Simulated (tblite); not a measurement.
C6H17N3Si: geometry relaxation (part 1 of 2)

- system: C6H17N3Si
- method: GFN2-xTB geometry optimisation, gas phase (tblite 0.8.0)

It belongs to a series of runs on one base structure; here: H on C replaced by CH=NMe.

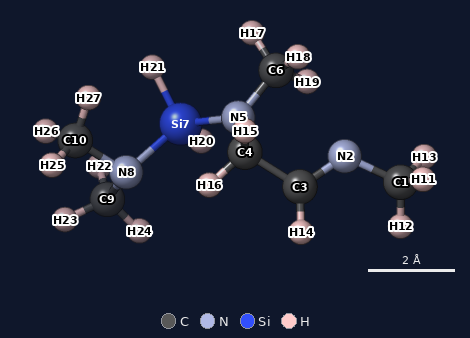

**Figure 1.** The starting structure (ball-and-stick view, seen at a tilt; atoms are numbered from 1 in the order of the input). Bond lengths as drawn: C–C 1.52 Å, C–H 1.07 to 1.14 Å, C–N 1.29 to 1.48 Å, H–Si 1.47 to 1.49 Å and N–Si 1.72 to 1.76 Å.

Key numbers:

| quantity | value |
| --- | --- |
| outcome | converged |
| total energy | −871.7198 eV |
| hardware | 1 CPU thread, shared host |
| wall time | 2.5 s |
| peak memory | 0.18 GiB |

Input:
```
{"job": {"kind": "relax", "xc": "GFN2-xTB", "basis": "xTB"}, "charge": 0, "multiplicity": 1}
C      4.321500    -0.639500     0.176600
N      3.043600     0.036700     0.137900
C      2.149500    -0.191400     1.045000
C      0.870700     0.611800     0.843300
N      0.359700     0.502200    -0.457900
C      1.101400     1.105700    -1.511700
Si    -1.212100    -0.108900    -0.772000
N     -2.243400    -0.482900     0.608200
C     -2.973800    -1.716600     0.246300
C     -3.315900     0.520200     0.714900
H      5.078800    -0.041900     0.679100
H      4.282100    -1.643600     0.605600
H      4.613500    -0.746300    -0.875200
H      2.281000    -0.885800     1.855000
H      1.107900     1.632700     1.214800
H      0.123800     0.166000     1.573100
H      0.409100     1.600400    -2.216900
H      1.827300     1.878200    -1.188900
H      1.591900     0.280200    -2.092900
H     -1.092600    -1.344600    -1.568400
H     -1.968300     0.880800    -1.591700
H     -3.419300    -1.627400    -0.787100
H     -3.853200    -1.820600     0.923600
H     -2.306600    -2.606600     0.294200
H     -3.598000     0.657100     1.768800
H     -4.224700     0.226200     0.139700
H     -2.973800     1.478600     0.248800
```

The first line tells a small driver script what to run in tblite; the rest is the geometry in Å.

Launch command:
```bash
OMP_NUM_THREADS=1 python <driver script> task.json out
```

What the program printed:
```
step      E/eV     max force
  0    -870.37422    3.532
  1    -870.65275    3.166
  2    -870.77912    0.902
  3    -870.84892    0.619
  4    -870.92110    0.620
  5    -870.95580    0.570
  6    -871.00881    0.430
  7    -871.05266    0.445
  8    -871.10527    0.568
  9    -871.14969    0.570
 10    -871.18904    0.426
 11    -871.21916    0.371
 12    -871.24559    0.288
 13    -871.26561    0.263
 14    -871.27700    0.240
 15    -871.28521    0.195
 16    -871.29373    0.197
 17    -871.30145    0.175
 18    -871.30847    0.167
 19    -871.31548    0.193
 20    -871.32389    0.245
 21    -871.33480    0.314
 22    -871.34860    0.280
 23    -871.36411    0.251
 24    -871.38112    0.313
 25    -871.40016    0.323
 26    -871.41806    0.340
 27    -871.43280    0.266
 28    -871.44578    0.195
 29    -871.45642    0.177
 30    -871.46482    0.343
 31    -871.47508    0.216
 32    -871.49209    0.257
 33    -871.50269    0.257
 34    -871.51288    0.197
 35    -871.51955    0.174
 36    -871.52473    0.244
 37    -871.52977    0.143
 38    -871.53402    0.131
 39    -871.53878    0.138
 40    -871.54295    0.124
 41    -871.54895    0.186
 42    -871.55451    0.187
 43    -871.55973    0.150
 44    -871.56398    0.130
 45    -871.56785    0.113
 46    -871.57106    0.110
 47    -871.57288    0.300
 48    -871.57545    0.123
 49    -871.57791    0.114
 50    -871.58159    0.114
 51    -871.58455    0.102
 52    -871.58748    0.100
 53    -871.58993    0.107
 54    -871.59299    0.106
 55    -871.59682    0.140
 56    -871.60096    0.116
 57    -871.60452    0.106
 58    -871.60762    0.124
 59    -871.61088    0.133
 60    -871.61416    0.201
 61    -871.61717    0.143
 62    -871.62011    0.122
 63    -871.62374    0.117
 64    -871.62809    0.114
 65    -871.63266    0.117
 66    -871.63663    0.125
 67    -871.64112    0.195
 68    -871.64573    0.172
 69    -871.65284    0.114
 70    -871.65650    0.206
 71    -871.65891    0.120
 72    -871.66132    0.098
 73    -871.66527    0.108
 74    -871.66764    0.143
 75    -871.67102    0.128
 76    -871.67358    0.111
 77    -871.67660    0.096
 78    -871.67874    0.103
 79    -871.68073    0.100
 80    -871.68265    0.107
 81    -871.68509    0.112
 82    -871.68679    0.097
 83    -871.68815    0.077
 84    -871.68945    0.072
 85    -871.69086    0.075
 86    -871.69180    0.062
 87    -871.69223    0.067
 88    -871.69266    0.040
 89    -871.69310    0.037
 90    -871.69360    0.046
 91    -871.69406    0.045
 92    -871.69447    0.032
 93    -871.69479    0.033
 94    -871.69506    0.034
 95    -871.69533    0.035
 96    -871.69562    0.036
 97    -871.69595    0.037
 98    -871.69627    0.040
 99    -871.69662    0.035
100    -871.69710    0.043
101    -871.69776    0.056
102    -871.69849    0.063
103    -871.69910    0.055
104    -871.69950    0.047
105    -871.69985    0.038
106    -871.70030    0.041
107    -871.70080    0.033
108    -871.70104    0.031
109    -871.70122    0.025
110    -871.70142    0.023
111    -871.70168    0.037
112    -871.70193    0.029
113    -871.70214    0.034
114    -871.70232    0.025
115    -871.70248    0.021
116    -871.70259    0.022
117    -871.70267    0.020
118    -871.70274    0.018
119    -871.70281    0.017
120    -871.70290    0.020
121    -871.70298    0.020
122    -871.70306    0.023
123    -871.70314    0.025
124    -871.70321    0.025
125    -871.70330    0.023
126    -871.70340    0.021
127    -871.70353    0.023
128    -871.70365    0.023
129    -871.70376    0.024
130    -871.70387    0.020
131    -871.70397    0.019
132    -871.70407    0.019
133    -871.70417    0.020
134    -871.70430    0.024
135    -871.70447    0.032
136    -871.70467    0.032
137    -871.70487    0.026
138    -871.70504    0.037
139    -871.70519    0.028
140    -871.70532    0.025
141    -871.70544    0.025
142    -871.70556    0.024
143    -871.70570    0.025
144    -871.70586    0.025
145    -871.70603    0.029
146    -871.70620    0.036
147    -871.70637    0.029
148    -871.70654    0.028
149    -871.70672    0.027
150    -871.70693    0.031
151    -871.70715    0.061
152    -871.70735    0.033
153    -871.70756    0.032
154    -871.70775    0.033
155    -871.70796    0.038
156    -871.70829    0.050
157    -871.70876    0.060
158    -871.70935    0.094
159    -871.71002    0.071
160    -871.71055    0.172
161    -871.71116    0.075
162    -871.71156    0.060
163    -871.71200    0.041
164    -871.71239    0.058
165    -871.71269    0.053
166    -871.71316    0.049
167    -871.71352    0.072
168    -871.71385    0.043
169    -871.71422    0.041
170    -871.71472    0.038
171    -871.71504    0.050
172    -871.71551    0.041
173    -871.71591    0.051
174    -871.71630    0.044
175    -871.71660    0.040
176    -871.71693    0.035
177    -871.71718    0.026
178    -871.71735    0.052
179    -871.71748    0.039
180    -871.71760    0.016
181    -871.71769    0.018
182    -871.71779    0.026
183    -871.71790    0.029
184    -871.71798    0.018
185    -871.71805    0.018
186    -871.71811    0.019
187    -871.71816    0.018
188    -871.71823    0.014
189    -871.71829    0.015
190    -871.71835    0.020
191    -871.71842    0.022
192    -871.71851    0.025
193    -871.71862    0.025
194    -871.71875    0.021
195    -871.71890    0.024
196    -871.71904    0.029
197    -871.71915    0.023
198    -871.71922    0.029
199    -871.71929    0.018
200    -871.71935    0.017
201    -871.71940    0.018
202    -871.71946    0.020
203    -871.71953    0.017
204    -871.71959    0.016
205    -871.71964    0.013
206    -871.71968    0.011
207    -871.71971    0.012
208    -871.71974    0.013
209    -871.71977    0.011
210    -871.71979    0.008
```

Trajectory as extended XYZ (Å, eV, eV/Å), 8 of the 211 frames kept, from step=0 to step=210:
```
27
Properties=species:S:1:pos:R:3:forces:R:3 step=0 energy=-870.37422
C     4.3215   -0.6395    0.1766   -0.4790  -0.1270  -0.7760
N     3.0436    0.0367    0.1379   -0.6450  -0.7840   2.2010
C     2.1495   -0.1914    1.0450    1.5110   1.3490  -2.8930
C     0.8707    0.6118    0.8433    0.0290  -1.1400   2.7320
N     0.3597    0.5022   -0.4579   -1.0580   0.4120   0.1990
C     1.1014    1.1057   -1.5117    0.1810  -0.0820  -1.3170
Si   -1.2121   -0.1089   -0.7720    0.3170   0.0850  -0.5350
N    -2.2434   -0.4829    0.6082   -1.2290  -0.3550  -1.2870
C    -2.9738   -1.7166    0.2463   -0.2590  -0.2890   0.0970
C    -3.3159    0.5202    0.7149    0.1780   0.8630  -0.2300
H     5.0788   -0.0419    0.6791   -0.1150   0.0870   0.0850
H     4.2821   -1.6436    0.6056   -0.0070   0.0250   0.3000
H     4.6135   -0.7463   -0.8752    0.1430   0.0480   0.1380
H     2.2810   -0.8858    1.8550   -0.0760  -0.2980   0.3890
H     1.1079    1.6327    1.2148   -0.2500  -0.0770  -0.4780
H     0.1238    0.1660    1.5731    0.4800   0.5900  -0.7430
H     0.4091    1.6004   -2.2169    0.1570  -0.1550   0.1990
H     1.8273    1.8782   -1.1889   -0.3510  -0.7880   0.0460
H     1.5919    0.2802   -2.0929    0.0610   0.8880   0.3880
H    -1.0926   -1.3446   -1.5684    0.1260   0.0700  -0.0170
H    -1.9683    0.8808   -1.5917    0.2710  -0.1640  -0.0720
H    -3.4193   -1.6274   -0.7871    0.4550  -0.2960   0.7980
H    -3.8532   -1.8206    0.9236    0.8440  -0.2320  -0.1640
H    -2.3066   -2.6066    0.2942   -0.5870   0.6770   0.0190
H    -3.5980    0.6571    1.7688    0.1200   0.0470  -0.3170
H    -4.2247    0.2262    0.1397    0.5670   0.1510   0.3500
H    -2.9738    1.4786    0.2488   -0.3870  -0.5050   0.8890
27
Properties=species:S:1:pos:R:3:forces:R:3 step=30 energy=-871.46482
C     4.2307   -0.6384    0.2794    0.0180   0.0290   0.0230
N     3.0432    0.1471    0.2677   -0.2460  -0.1570   0.1800
C     1.9982   -0.2749    0.8232   -0.0050   0.0490  -0.0340
C     0.7545    0.5658    0.8143   -0.1320   0.1180  -0.0980
N     0.1809    0.7291   -0.5105   -0.0460  -0.0400  -0.0970
C     1.0916    1.2771   -1.4996   -0.1070   0.0130   0.0420
Si   -1.2012   -0.1556   -1.0593    0.1820  -0.0030  -0.1470
N    -2.3161   -0.4679    0.2229    0.0100   0.0170  -0.0450
C    -2.9436   -1.7646    0.3630   -0.0330   0.0800   0.0510
C    -3.1849    0.5784    0.7097    0.0220   0.0210   0.0150
H     5.0304    0.0094    0.6345    0.1410  -0.0480  -0.0080
H     4.1501   -1.5226    0.9266    0.0730  -0.0780  -0.0800
H     4.4611   -0.9382   -0.7449    0.0270  -0.0140   0.0640
H     1.9381   -1.2518    1.3336    0.0380   0.0280  -0.0770
H     1.0424    1.5531    1.2020   -0.0770   0.1020  -0.0400
H    -0.0187    0.1451    1.4626    0.1270  -0.0230  -0.0760
H     0.5185    1.7383   -2.3069   -0.0180  -0.1440   0.0870
H     1.7248    2.0472   -1.0502   -0.0950  -0.1560   0.0440
H     1.7474    0.5091   -1.9386   -0.1490   0.1680   0.1290
H    -0.9178   -1.5033   -1.6025    0.0240   0.1390   0.0200
H    -1.7484    0.7222   -2.1145    0.0100  -0.1220   0.0700
H    -3.7607   -1.9340   -0.3576    0.1410   0.1180   0.0610
H    -3.3756   -1.8331    1.3677    0.0790  -0.0920  -0.0530
H    -2.2074   -2.5563    0.2405   -0.0230   0.0680  -0.0270
H    -3.4425    0.3582    1.7509   -0.0680   0.1050   0.0050
H    -4.1160    0.6257    0.1250    0.0690   0.0430   0.0810
H    -2.6990    1.5554    0.6731    0.0360  -0.2200  -0.0900
27
Properties=species:S:1:pos:R:3:forces:R:3 step=60 energy=-871.61416
C     4.1361   -0.6899    0.4083   -0.0150  -0.0080  -0.0130
N     3.0113    0.1868    0.5485   -0.1040  -0.1640   0.0530
C     1.8608   -0.2773    0.7476    0.0440  -0.0340   0.0130
C     0.6709    0.6341    0.7878    0.0380  -0.0360  -0.0030
N     0.0916    0.7608   -0.5346   -0.0560   0.0350   0.0540
C     0.9501    1.4160   -1.4863   -0.0060  -0.0110   0.0150
Si   -1.1263   -0.3010   -1.1264   -0.0040   0.0330   0.0480
N    -2.2083   -0.5414    0.1900    0.0290  -0.0140   0.0050
C    -2.8829   -1.7894    0.4242    0.0000  -0.0190   0.0020
C    -2.9405    0.5999    0.6855    0.0690  -0.0290  -0.0050
H     5.0127   -0.1869    0.8178   -0.0330  -0.0410  -0.0060
H     3.9977   -1.6634    0.8992   -0.0140   0.0370  -0.0410
H     4.3063   -0.8643   -0.6573    0.0600   0.0380   0.0310
H     1.6441   -1.3601    0.8196    0.0420   0.1500  -0.0090
H     0.9946    1.6224    1.1384   -0.0410  -0.0170  -0.0500
H    -0.0921    0.2301    1.4568    0.0450   0.0360  -0.0440
H     0.3549    1.7067   -2.3477    0.0330   0.0070  -0.0470
H     1.3916    2.3062   -1.0387    0.0260   0.0180   0.0190
H     1.7593    0.7627   -1.8265    0.0540   0.0530  -0.0190
H    -0.7056   -1.6390   -1.5680   -0.0220   0.0160   0.0300
H    -1.6837    0.4741   -2.2466   -0.0430  -0.1150  -0.0380
H    -3.8697   -1.8202   -0.0536   -0.0400   0.0250   0.0000
H    -3.0217   -1.9425    1.5010   -0.0020   0.0090  -0.0560
H    -2.2907   -2.6104    0.0265   -0.0020   0.0390   0.0320
H    -3.1731    0.4796    1.7480    0.0310  -0.0470  -0.0170
H    -3.8827    0.7415    0.1431   -0.0300  -0.0020   0.0150
H    -2.3244    1.4856    0.5556   -0.0590   0.0400   0.0300
```

Hardware: one thread of Arm Neoverse V1. The machine was shared with other jobs.
